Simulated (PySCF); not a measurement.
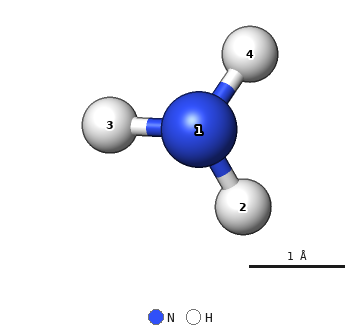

Figure 1. The structure as given in the input (ball-and-stick view, seen on its broad side; atoms are numbered from 1 in the order of the input). Bond lengths as drawn: H–N 0.99 to 1.04 Å.

Geometry relaxation, with input and output: NH$_{3}$

NH$_{3}$, computed with PBE0-D3(BJ)/def2-TZVP geometry optimisation, gas phase (PySCF 2.14.0).

**Input**
```
{"job": {"xc": "PBE0", "basis": "def2-TZVP", "d3": "d3bj", "grid": 2, "shake": 0.01, "kind": "geom"}, "charge": 0, "multiplicity": 1}
N      0.025980    -0.022860     0.273520
H      0.918820    -0.200590    -0.108960
H     -0.650550    -0.702860    -0.095120
H     -0.256250     0.900940    -0.102450
```

The first line tells a small driver script what to run in PySCF; the rest is the geometry in Å.

Hardware: 1 CPU thread, shared host.

Launched with:
```bash
OMP_NUM_THREADS=1 python <driver script> task.json out
```

**Log**
```
step   0  E = -56.51231932  max force = 0.034507
step   1  E = -56.50103157  max force = 0.077044
step   2  E = -56.51191666  max force = 0.016744
step   3  E = -56.51367521  max force = 0.002592
step   4  E = -56.51369716  max force = 0.000381
step   5  E = -56.51369750  max force = 0.000030
optimisation converged
```

**Trajectory as extended XYZ (Å, eV, eV/Å), 6 frames, from step=0 to step=5**
```
4
Properties=species:S:1:pos:R:3:forces:R:3 step=0 energy=-1537.77854
N     0.0260   -0.0229    0.2735   -1.7744   0.9348  -0.0625
H     0.9188   -0.2006   -0.1090    1.0228  -0.4591  -0.5018
H    -0.6505   -0.7029   -0.0951    0.5828   0.3713   0.1579
H    -0.2562    0.9009   -0.1024    0.1689  -0.8471   0.4064
4
Properties=species:S:1:pos:R:3:forces:R:3 step=1 energy=-1537.47138
N    -0.2587    0.0874   -0.0944   -0.8183   0.4282  -3.9618
H     0.3940   -0.0997   -0.8662   -0.7726  -0.6644   0.3116
H     0.2818    0.6439    0.4344    2.0821   3.2242   2.4884
H    -0.3790   -0.6566    0.4933   -0.4912  -2.9880   1.1618
4
Properties=species:S:1:pos:R:3:forces:R:3 step=2 energy=-1537.76758
N    -0.2501    0.0917   -0.1032    0.2789   0.5796  -0.7022
H     0.3830   -0.1203   -0.8750   -0.4193  -0.4470   0.2130
H     0.2999    0.7055    0.4612    0.1881   0.7283   0.4859
H    -0.3947   -0.7018    0.4841   -0.0477  -0.8610   0.0033
4
Properties=species:S:1:pos:R:3:forces:R:3 step=3 energy=-1537.81543
N    -0.2347    0.1093   -0.0964    0.0194   0.0413  -0.1289
H     0.3631   -0.1543   -0.8706   -0.0303  -0.0150   0.0002
H     0.3009    0.7424    0.4801    0.0480   0.1070   0.0731
H    -0.3912   -0.7223    0.4541   -0.0370  -0.1333   0.0556
4
Properties=species:S:1:pos:R:3:forces:R:3 step=4 energy=-1537.81603
N    -0.2323    0.1096   -0.0961   -0.0035  -0.0196  -0.0134
H     0.3620   -0.1557   -0.8719   -0.0040   0.0020   0.0005
H     0.3012    0.7467    0.4816    0.0105   0.0172   0.0133
H    -0.3928   -0.7255    0.4535   -0.0030   0.0003  -0.0004
4
Properties=species:S:1:pos:R:3:forces:R:3 step=5 energy=-1537.81604
N    -0.2320    0.1094   -0.0961    0.0016  -0.0014  -0.0005
H     0.3618   -0.1558   -0.8721   -0.0007   0.0013   0.0006
H     0.3013    0.7472    0.4819   -0.0002  -0.0001  -0.0006
H    -0.3931   -0.7257    0.4534   -0.0007   0.0002   0.0005
```

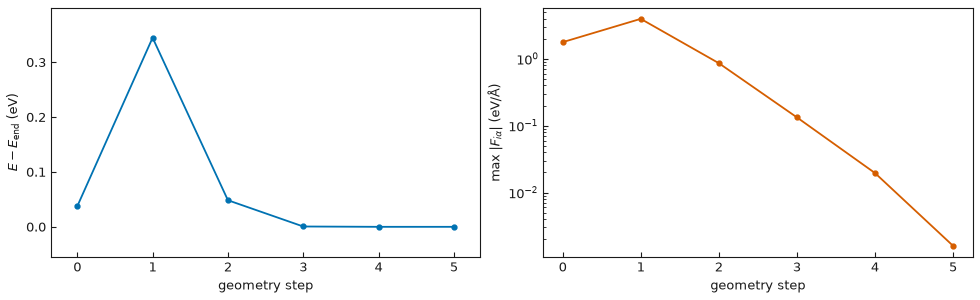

Figure 2. Progress of the relaxation, step by step (steps are counted from 0).

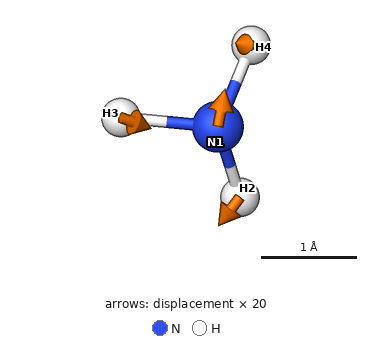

Figure 3. The starting structure with the displacements as orange arrows, magnified 20 times (ball-and-stick view, seen at a tilt). The two geometries are laid on each other by the best rigid fit. N1 moves most after the best rigid fit: 0.021 Å. Largest moves by element: N 0.021 Å, H 0.020 Å. Among the contacts that change: N1–H2 0.987 → 1.013 Å, N1–H4 1.037 → 1.013 Å, N1–H3 1.028 → 1.013 Å. Among the angles that change: H2–N1–H3 109.7° → 107.1°. After 5 geometry steps the energy has fallen by 0.038 eV. Largest force component: 1.8 eV/Å at the start, 0.0016 eV/Å at the end. (Atoms are counted from 1 in the order of the input.)

**Results in brief**

```csv
quantity,value
outcome,converged
total energy,−56.513697 hartree
dipole moment,1.69 D
point group,C3v
wall time,3.1 s
peak memory,0.28 GiB
```

Hardware: one thread of Intel Xeon at 2.3 GHz. The machine was shared with other jobs.
